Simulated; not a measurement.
# States layer by layer in three layers of Y₂CO₂ MXene

The density of states of three layers of Y₂CO₂ MXene, projected onto the atoms of each layer (LDA, 18 × 18 k-points in the plane). Symbols along the top name the layers, the dashed line is the Fermi level. The brightest or darkest 1 % of values share one colour.

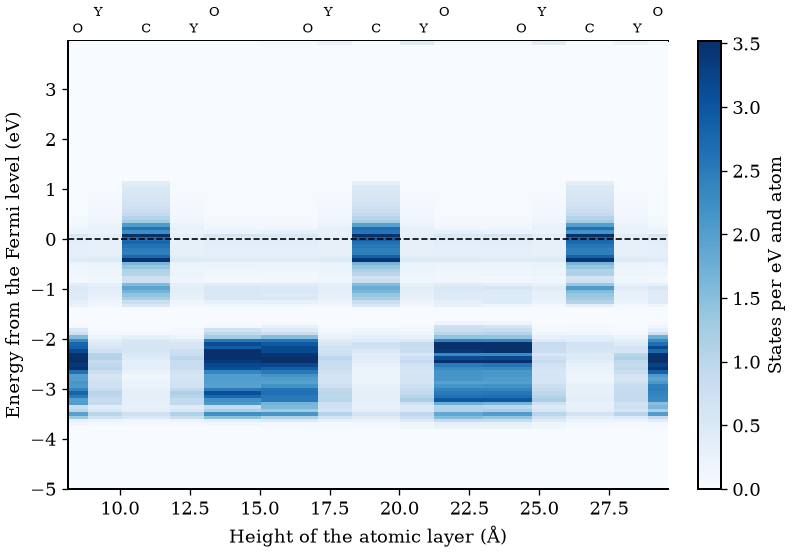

Within 1 eV of the Fermi level the C layers at 10.9, 19.2 and 26.8 Å have the most states, 1.66 per eV and atom, and the O layers at 8.5, 13.4, 16.7 and 29.3 Å the fewest, 0.20. Whether such a sheet can be made isn't tested here.

Unless a measurement is named, the values are calculated.

The run (SCF and DOS, LDA, Y2CO2, 15 atoms, k-mesh 18×18×1, cutoff 420 eV) took 51 s on 4 threads of Arm Neoverse V2, shared host.
